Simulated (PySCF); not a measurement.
Coordinates of C₂H₁₀OSi₂, SMILES C[SiH2]O[SiH2]C (Å):

```xyz
15

C     -1.8269     1.0084     0.3128
Si    -1.4661    -0.7174     0.9412
O      0.0723    -1.1869     0.5420
Si     1.3919    -1.0858    -0.4562
C      1.9172     0.6945    -0.6931
H     -2.8560     1.3040     0.5727
H     -1.7283     1.0599    -0.7831
H     -1.1386     1.7449     0.7559
H     -2.4426    -1.6843     0.3517
H     -1.5866    -0.7574     2.4289
H      2.4972    -1.8671     0.1723
H      1.0623    -1.6949    -1.7832
H      2.1492     1.1677     0.2737
H      1.1264     1.2832    -1.1835
H      2.8196     0.7470    -1.3233
```

GIAO shifts, mPW1PW91/pcSseg-2 with PySCF 2.14.0, at a PBE0-D3(BJ)/def2-SVP geometry (no frequency check), against TMS for ²⁹Si computed at the same level. Gas phase, fully decoupled, line heights follow the number of nuclei, widths are arbitrary (no quadrupolar broadening); values of one conformer, averaged over nuclei that symmetry or rotation about single bonds exchange, these motions taken as fast; other conformers aren't averaged in.

> How many ²⁹Si lines appear, and where?

1 signal.


| δ (ppm) | nuclei | atoms |
| --- | --- | --- |
| −19.5 | 2 | Si2, Si4 |

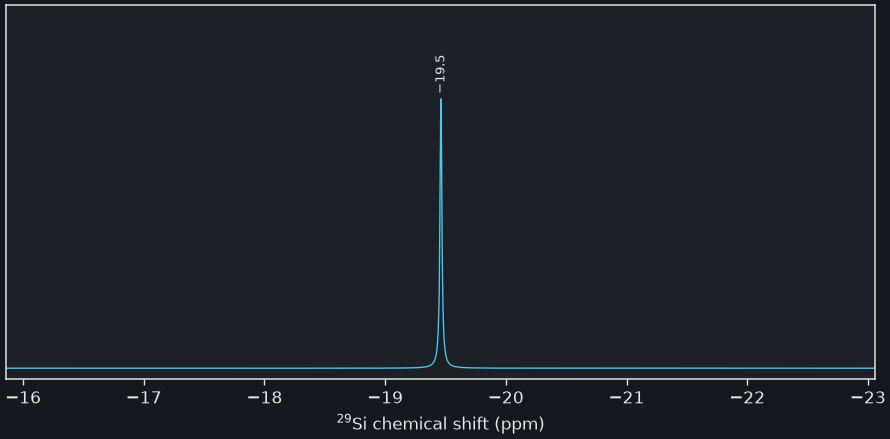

Run time: the mPW1PW91/pcSseg-2 NMR shielding run behind this (15 atoms in its input) took 1.7 min (wall time) on one thread of Intel Xeon Platinum 8375C, with a peak memory of 1.4 GiB. The host was shared with other jobs, which can slow a run.
